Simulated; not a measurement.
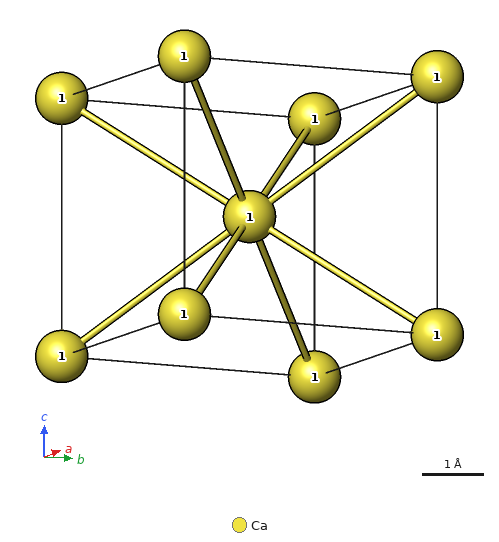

*The structure as given in the input (ball-and-stick view of the cell 2 times as large as that of the calculation, set on its symmetry axes, seen at an oblique angle; atoms are numbered from 1 in the order of the input). An atom can appear more than once, as a periodic image.*

Near neighbours in the periodic cell (some may lie outside the picture): Ca has 8 Ca at 3.92 Å.

Single-point calculation of Ca

- system: Ca (I4/mmm, 1 atom in the cell)
- method: DFT, PBE, plane waves, PAW

The structure was made by a generator, so it may or may not be a known phase.

### Input
```yaml
crystal:
  lattice:
    - [-2.3162088882, 2.3162088882, 2.1572913219]
    - [2.3162088882, -2.3162088882, 2.1572913219]
    - [2.3162088882, 2.3162088882, -2.1572913219]
  atoms:
    - { symbol: Ca, position: [0.0, 0.0, 0.0], spin: 2.0 }
basis:
  ecutwfc: 420
kpoints:
  mp_grid: { grid: [18, 18, 18] }
hamiltonian:
  xc: pbe
scf:
  occupations: { method: gaussian, width: 0.1 }
  max_iter: 50
output:
  forces: true
  eigenvalues: true
  stress: true
```

Run on 1 thread of Intel Xeon @ 2.50GHz (Skylake/Cascade Lake), 189 GiB of memory available, shared host.

Command:
```bash
dft run input.yaml --threads 1 --pin off --max-ram 2560MiB --backend cpu --events-out ev --progress --plain --runs-dir out
```

### Output
```
Error: inconsistent input (magnetization.spin_polarized): false but per-atom `spin:`, `per_species`, `initial_magnetization`, `magnetic_field`, or `spin_locking` is set
```

### What the run reported

```csv
quantity,value
outcome,refused by the program
space group (tolerance 0.01 Å),I4/mmm (139)
```

The input was spoiled on purpose: a moment without spin polarisation (`magnetization` and `crystal.atoms[0].spin`). The program refused the input: “inconsistent input (magnetization.spin_polarized): false but per-atom `spin:`, `per_species`, `initial_magnetization`, `magnetic_field`, or `spin_locking` is set”

Run time: the run behind this lasted 0.07 s of wall time on one thread of Intel Xeon at 2.5 GHz (Skylake/Cascade Lake). The machine was shared, so the time is rough. The program was a development build.
